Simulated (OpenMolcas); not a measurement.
**MoN₄H₈: single-point calculation (part 1 of 4)**

The run: single-point calculation of MoN₄H₈ (Mo(NH2)4), multiplicity 3. Method and program: CASPT2/ANO-RCC-VDZ, DKH2 (OpenMolcas 26.06).

The geometry comes from this level: GFN2-xTB.

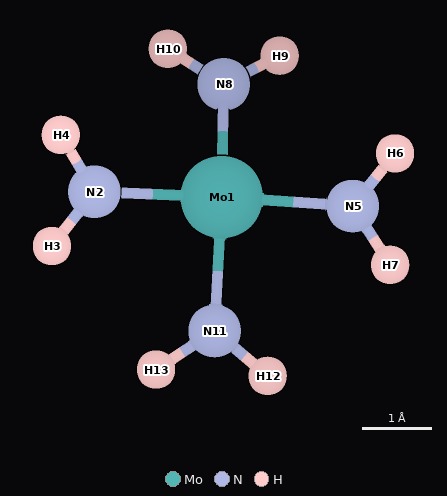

The structure (ball-and-stick view, seen at a tilt; atoms are numbered from 1 in the order of the input). Sticks mark near contacts. Bond lengths as drawn: H–N 1.02 Å and Mo–N 1.93 to 1.96 Å.

**Input file**
```
* H8MoN4 CASPT2
&GATEWAY
Coord
13
angstrom
Mo       0.018880       0.106070       0.015980
N       -0.776290      -0.074320       1.779850
H       -1.177020      -0.919260       2.187700
H       -0.715930       0.605450       2.540280
N        1.516780      -0.002170      -1.217130
H        2.251760       0.697850      -1.336480
H        1.823140      -0.824950      -1.737170
N       -0.445160       1.955220      -0.294460
H       -0.167340       2.521910      -1.098350
H       -1.149110       2.496530       0.210030
N       -0.274870      -1.808740      -0.251790
H        0.037540      -2.360730      -1.050640
H       -0.942370      -2.392850       0.252160
Basis = ANO-RCC-VDZ
Group = NoSym
RICD
&SEWARD
&RASSCF
FileOrb = $CurrDir/step2.RasOrb
Spin = 3
Nactel = 6 0 0
Inactive = 36
Ras2 = 7
OrbListing = Few
OrbAppear = Compact
&CASPT2
IPEA = 0
Imaginary = 0.3
```

Machine: 1 thread of Arm Neoverse V2, 24 GiB of memory available, shared host.

Launch command:
```bash
export MOLCAS_MEM=1860
pymolcas step11.inp > step11.log
```

**What the program printed**
```
--- Start Module: gateway ---

                                              &GATEWAY

                       available to each process: 1.9 GB of memory, 1 thread

++    Symmetry information:
      ---------------------

                    Character Table for C1

                             E
                    a        1  x, y, xy, Rz, z, xz, Ry, yz, Rx, I
--

++    Basis set information:
      ----------------------

      Basis set label: MO.ANO-RCC...6S5P3D.

      Electronic valence basis set:
      ------------------
      Associated Effective Charge  42.000000 au
      Associated Actual Charge     42.000000 au
      Nuclear Model: Point charge

      Shell  nPrim  nBasis  Cartesian Spherical Contaminant
         s      21       6        X
         p      18       5        X
         d      13       3                 X

      Basis set label: N.ANO-RCC...3S2P.

      Electronic valence basis set:
      ------------------
      Associated Effective Charge   7.000000 au
      Associated Actual Charge      7.000000 au
      Nuclear Model: Point charge

      Shell  nPrim  nBasis  Cartesian Spherical Contaminant
         s      14       3        X
         p       9       2        X

      Basis set label: H.ANO-RCC...2S.

      Electronic valence basis set:
      ------------------
      Associated Effective Charge   1.000000 au
      Associated Actual Charge      1.000000 au
      Nuclear Model: Point charge

      Shell  nPrim  nBasis  Cartesian Spherical Contaminant
         s       8       2        X

      Basis set label: N.ANO-RCC...3S2P.

      Electronic valence basis set:
      ------------------
      Associated Effective Charge   7.000000 au
      Associated Actual Charge      7.000000 au
      Nuclear Model: Point charge

      Shell  nPrim  nBasis  Cartesian Spherical Contaminant
         s      14       3        X
         p       9       2        X

      Basis set label: H.ANO-RCC...2S.

      Electronic valence basis set:
      ------------------
      Associated Effective Charge   1.000000 au
      Associated Actual Charge      1.000000 au
      Nuclear Model: Point charge

      Shell  nPrim  nBasis  Cartesian Spherical Contaminant
         s       8       2        X

      Basis set label: N.ANO-RCC...3S2P.

      Electronic valence basis set:
      ------------------
      Associated Effective Charge   7.000000 au
      Associated Actual Charge      7.000000 au
      Nuclear Model: Point charge

      Shell  nPrim  nBasis  Cartesian Spherical Contaminant
         s      14       3        X
         p       9       2        X

      Basis set label: H.ANO-RCC...2S.

      Electronic valence basis set:
      ------------------
      Associated Effective Charge   1.000000 au
      Associated Actual Charge      1.000000 au
      Nuclear Model: Point charge

      Shell  nPrim  nBasis  Cartesian Spherical Contaminant
         s       8       2        X

      Basis set label: N.ANO-RCC...3S2P.

      Electronic valence basis set:
      ------------------
      Associated Effective Charge   7.000000 au
      Associated Actual Charge      7.000000 au
      Nuclear Model: Point charge

      Shell  nPrim  nBasis  Cartesian Spherical Contaminant
         s      14       3        X
         p       9       2        X

      Basis set label: H.ANO-RCC...2S.

      Electronic valence basis set:
      ------------------
      Associated Effective Charge   1.000000 au
      Associated Actual Charge      1.000000 au
      Nuclear Model: Point charge

      Shell  nPrim  nBasis  Cartesian Spherical Contaminant
         s       8       2        X
--

++    Molecular structure info:
      -------------------------

                    ************************************************
                    **** Cartesian Coordinates / bohr, angstrom ****
                    ************************************************

     Center  Label                x              y              z                     x              y              z
        1      MO1              0.035678       0.200443       0.030198              0.018880       0.106070       0.015980
        2      N2              -1.466975      -0.140444       3.363429             -0.776290      -0.074320       1.779850
        3      H3              -2.224245      -1.737150       4.134154             -1.177020      -0.919260       2.187700
        4      H4              -1.352912       1.144135       4.800433             -0.715930       0.605450       2.540280
        5      N5               2.866299      -0.004101      -2.300042              1.516780      -0.002170      -1.217130
        6      H6               4.255210       1.318745      -2.525581              2.251760       0.697850      -1.336480
        7      H7               3.445235      -1.558930      -3.282776              1.823140      -0.824950      -1.737170
        8      N8              -0.841230       3.694830      -0.556449             -0.445160       1.955220      -0.294460
        9      H9              -0.316227       4.765719      -2.075581             -0.167340       2.521910      -1.098350
       10      H10             -2.171503       4.717758       0.396899             -1.149110       2.496530       0.210030
       11      N11             -0.519429      -3.418023      -0.475814             -0.274870      -1.808740      -0.251790
       12      H12              0.070940      -4.461133      -1.985422              0.037540      -2.360730      -1.050640
       13      H13             -1.780821      -4.521831       0.476513             -0.942370      -2.392850       0.252160

                    ***************************************
                    *    InterNuclear Distances / bohr    *
                    ***************************************

               1 MO1           2 N2            3 H3            4 H4            5 N5            6 H6
    1 MO1      0.000000
    2 N2       3.672139        0.000000
    3 H3       5.069909        1.927937        0.000000
    4 H4       5.057063        1.930838        3.083010        0.000000
    5 N5       3.672094        7.132374        8.385462        8.338881        0.000000
    6 H6       5.058365        8.339849        9.781304        9.227784        1.931285        0.000000
    7 H7       5.069148        8.385341        9.337324        9.780953        1.928322        3.083896
    8 N8       3.650187        5.519631        7.308960        5.955170        5.519781        5.957933
    9 H9       5.039830        7.414681        9.191770        7.840291        5.738470        5.743010
   10 H10      5.041057        5.735747        7.458933        5.729921        7.412752        7.835612
   11 N11      3.695604        5.136162        5.194568        7.024725        5.142551        7.031052
   12 H12      5.078805        7.045832        7.080761        8.915953        5.270498        7.155898
   13 H13      5.079246        5.256361        4.618377        7.140207        7.050878        8.919561

               7 H7            8 N8            9 H9           10 H10          11 N11          12 H12
    7 H7       0.000000
    8 N8       7.308121        0.000000
    9 H9       7.457017        1.931371        0.000000
   10 H10      9.191548        1.929994        3.091522        0.000000
   11 N11      5.201329        7.120586        8.341114        8.347569        0.000000
   12 H12      4.635923        8.330292        9.235412        9.744539        1.927571        0.000000
   13 H13      7.086798        8.334469        9.742526        9.248188        1.927804        3.081206

              13 H13
   13 H13      0.000000

                    *******************************************
                    *    InterNuclear Distances / angstrom    *
                    *******************************************

               1 MO1           2 N2            3 H3            4 H4            5 N5            6 H6
    1 MO1      0.000000
    2 N2       1.943212        0.000000
    3 H3       2.682880        1.020220        0.000000
    4 H4       2.676082        1.021756        1.631459        0.000000
    5 N5       1.943188        3.774290        4.437396        4.412746        0.000000
    6 H6       2.676771        4.413258        5.176043        4.883133        1.021992        0.000000
    7 H7       2.682478        4.437332        4.941099        5.175857        1.020424        1.631928
    8 N8       1.931596        2.920863        3.867735        3.151340        2.920942        3.152802
    9 H9       2.666963        3.923680        4.864075        4.148903        3.036667        3.039070
   10 H10      2.667612        3.035226        3.947098        3.032143        3.922659        4.146427
   11 N11      1.955630        2.717940        2.748847        3.717325        2.721321        3.720673
   12 H12      2.687588        3.728493        3.746977        4.718119        2.789028        3.786738
   13 H13      2.687821        2.781546        2.443940        3.778435        3.731164        4.720029

               7 H7            8 N8            9 H9           10 H10          11 N11          12 H12
    7 H7       0.000000
    8 N8       3.867291        0.000000
    9 H9       3.946083        1.022037        0.000000
   10 H10      4.863958        1.021309        1.635963        0.000000
   11 N11      2.752425        3.768052        4.413927        4.417343        0.000000
   12 H12      2.453225        4.408201        4.887169        5.156588        1.020027        0.000000
   13 H13      3.750172        4.410411        5.155523        4.893930        1.020150        1.630504

              13 H13
   13 H13      0.000000

                    **************************************
                    *    Valence Bond Angles / degree    *
                    **************************************
                          Atom centers                 Phi
                      3 H3       2 N2       4 H4       106.06
                      6 H6       5 N5       7 H7       106.07
                      9 H9       8 N8      10 H10      106.38
                     12 H12     11 N11     13 H13      106.11
--

            Nuclear Potential Energy            495.28345641 au

--- Stop Module: gateway /rc=_RC_ALL_IS_WELL_ ---
--- Module gateway spent 3 seconds ---

--- Start Module: seward ---

                                              &SEWARD

                       available to each process: 1.9 GB of memory, 1 thread

               SEWARD will generate:
                  Multipole Moment integrals up to order  2
                  Kinetic Energy integrals
                  Nuclear Attraction integrals (point charge)
                  One-Electron Hamiltonian integrals
                  Velocity integrals
                  Relativistic Douglas-Kroll-Hess integrals:
                    - Parametrization         : EXP
                    - DKH order of Hamiltonian: 2
                    - DKH order of Properties : 0
                         - multipole moment operators
                         - electric potential operators
                         - contact operators
                  Orbital angular momentum around (  0.0244   0.1305   0.0206 )
                  Velocity quadrupole around (  0.0244   0.1305   0.0206 )
                  Atomic mean-field integrals
                  RI decomposed two-electron repulsion integrals stored Cholesky style
                   - acCD auxiliary basis
                   - CD Threshold:   1.00E-04

                   Integrals are discarded if absolute value <: 1.00E-14
                   Integral cutoff threshold is set to       <: 1.00E-16

            Nuclear Potential Energy            495.28345641 au

      Basis set specifications :
      Symmetry species         a
      Basis functions           88

--- Stop Module: seward /rc=_RC_ALL_IS_WELL_ ---
--- Module seward spent 2 seconds ---

--- Start Module: rasscf ---

                                              &RASSCF

                       available to each process: 1.9 GB of memory, 1 thread

      Header of the ONEINT file:
      --------------------------

      OrdInt status: non-squared

      Cartesian coordinates in angstrom:
      -----------------------------------------------------
      No.  Label        X            Y            Z
      -----------------------------------------------------
       1   MO1        0.01888000   0.10607000   0.01598000
       2   N2        -0.77629000  -0.07432000   1.77985000
       3   H3        -1.17702000  -0.91926000   2.18770000
       4   H4        -0.71593000   0.60545000   2.54028000
       5   N5         1.51678000  -0.00217000  -1.21713000
       6   H6         2.25176000   0.69785000  -1.33648000
       7   H7         1.82314000  -0.82495000  -1.73717000
       8   N8        -0.44516000   1.95522000  -0.29446000
       9   H9        -0.16734000   2.52191000  -1.09835000
      10   H10       -1.14911000   2.49653000   0.21003000
      11   N11       -0.27487000  -1.80874000  -0.25179000
      12   H12        0.03754000  -2.36073000  -1.05064000
      13   H13       -0.94237000  -2.39285000   0.25216000
      -----------------------------------------------------
      Nuclear repulsion energy =  495.28345641

++    Wave function specifications:
      -----------------------------

      Number of closed shell electrons          72
      Number of electrons in active shells       6
      Max number of holes in RAS1 space          0
      Max nr of electrons in RAS3 space          0
      Number of inactive orbitals               36
      Number of active orbitals                  7
      Number of secondary orbitals              45
      Spin quantum number                      1.0
      State symmetry                             1
--

++    Orbital specifications:
      -----------------------

      Symmetry species                           1
                                                 a
      Frozen orbitals                            0
      Inactive orbitals                         36
      Active orbitals                            7
      RAS1 orbitals                              0
      RAS2 orbitals                              7
      RAS3 orbitals                              0
      Secondary orbitals                        45
      Deleted orbitals                           0
      Number of basis functions                 88
--

++    CI expansion specifications:
      ----------------------------

      Number of CSFs                           588
      Number of determinants                   735
      Number of root(s) required                 1
      Root chosen for geometry opt.              1
      CI root used                               1

      highest root included in the CI            1
      max. size of the explicit Hamiltonian    200
--

++    Optimization specifications:
      ----------------------------

      RASSCF algorithm: LK RI/DF
      Maximum number of macro iterations       200
      Maximum number of SX iterations          100
      Threshold for RASSCF energy            1.000E-08
      Threshold for max MO rotation          1.000E-01
      Threshold for max BLB element          1.000E-04
      Level shift parameter                  5.000E-01
      Make Quasi-Newton update
--

      The MO-coefficients are taken from the file:
      step2.RasOrb
      Title: RASSCF average (pseudo-natural) orbitals

      Total molecular charge    0.00

      ************************************************************************************************************************
      *                                            Wave function control section                                             *
      ************************************************************************************************************************

                                         RASSCF iterations: Energy and convergence statistics
                                         ----------------------------------------------------
```

Time and hardware: the OpenMolcas run behind this (13 atoms in its input) took 17 s of wall time on one thread of Arm Neoverse V2. The machine was shared with other jobs, which can slow a run.
